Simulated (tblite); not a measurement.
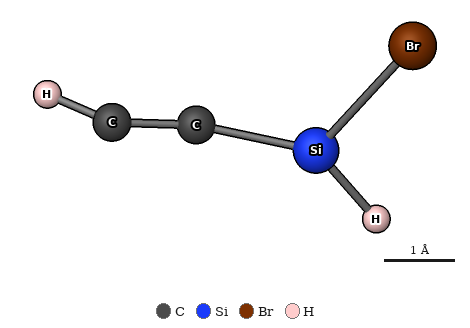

Figure 1. The starting structure (ball-and-stick view, seen at a tilt). Bond lengths as drawn: Br–Si 2.36 Å, C–C 1.23 Å, C–H 1.07 Å, C–Si 1.77 Å and H–Si 1.43 Å.

**Saddle-point search of C2H2BrSi (charge −1)**

The run: saddle-point search of C2H2BrSi, charge −1. Method and program: GFN2-xTB saddle search (eigenvector following) and harmonic vibrations, gas phase (tblite 0.8.0).

**What the program printed**
```
step      E/eV     max force
  0    -304.55330   0.0208
  1    -304.55352   0.0054
  2    -304.55352   0.0000
lowest wavenumbers (cm-1): -746.2 88.8 245.5 292.4 310.3 403.1
```

**Trajectory as extended XYZ (Å, eV, eV/Å), 3 frames, from step=0 to step=2**
```
6
Properties=species:S:1:pos:R:3:forces:R:3 step=0 energy=-304.55330
C     1.8590    0.0251   -0.3795   -0.0050  -0.0060  -0.0120
C     0.6905   -0.0322    0.0154    0.0030   0.0100   0.0180
Si   -1.0376   -0.3410    0.2023    0.0030  -0.0010  -0.0070
Br   -2.4785    1.4485   -0.3530    0.0140  -0.0140   0.0040
H     2.8500    0.3076   -0.1083   -0.0080   0.0030   0.0000
H    -1.8835   -1.4081    0.6232   -0.0060   0.0080  -0.0030
6
Properties=species:S:1:pos:R:3:forces:R:3 step=1 energy=-304.55352
C     1.8569    0.0249   -0.3859   -0.0040   0.0000   0.0020
C     0.6919   -0.0355    0.0221    0.0050   0.0000  -0.0020
Si   -1.0354   -0.3459    0.2067    0.0000  -0.0010   0.0000
Br   -2.4665    1.4480   -0.3545    0.0000   0.0000   0.0000
H     2.8447    0.3160   -0.1094   -0.0010   0.0000   0.0000
H    -1.8917   -1.4075    0.6211    0.0010   0.0010   0.0000
6
Properties=species:S:1:pos:R:3:forces:R:3 step=2 energy=-304.55352
C     1.8569    0.0250   -0.3855    0.0000   0.0000   0.0000
C     0.6918   -0.0356    0.0221    0.0000   0.0000   0.0000
Si   -1.0355   -0.3460    0.2067    0.0000   0.0000   0.0000
Br   -2.4663    1.4481   -0.3545    0.0000   0.0000   0.0000
H     2.8448    0.3160   -0.1098    0.0000   0.0000   0.0000
H    -1.8917   -1.4076    0.6210    0.0000   0.0000   0.0000
```

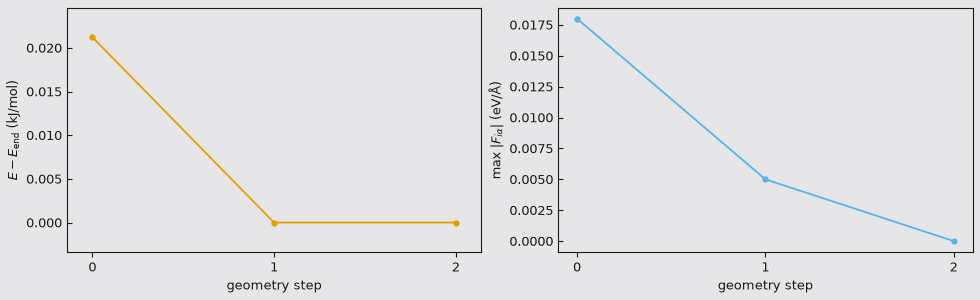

Figure 2. Progress of the saddle-point search, step by step (steps are counted from 0). The largest move after the best rigid fit is that of Br4, 0.012 Å. By element the largest moves are Br 0.012 Å, H 0.010 Å, C 0.008 Å, Si 0.007 Å. After 2 geometry steps the energy has fallen by 0.02 kJ/mol. Largest force component: 0.018 eV/Å at the start, under 0.0001 eV/Å at the end. (Atoms are counted from 1 in the order of the input.)

This output came from the following input.

**Input**
```
{"job": {"xc": "GFN2-xTB", "basis": "xTB", "kind": "saddle"}, "charge": -1, "multiplicity": 1}
C      1.859037     0.025142    -0.379528
C      0.690492    -0.032152     0.015391
Si    -1.037569    -0.341007     0.202255
Br    -2.478502     1.448529    -0.353047
H      2.850042     0.307559    -0.108275
H     -1.883499    -1.408070     0.623205
```

The first line tells a small driver script what to run in tblite; the rest is the geometry in Å.

Run as:
```bash
OMP_NUM_THREADS=1 python <driver script> task.json out
```

**Summary**

```tsv
quantity	value
outcome	converged
total energy	−304.5535 eV
point group	C1
hardware	1 CPU thread, shared host
wall time	0.59 s
peak memory	0.19 GiB
```

Hardware used: one thread of Arm Neoverse V1. The machine was shared with other jobs.
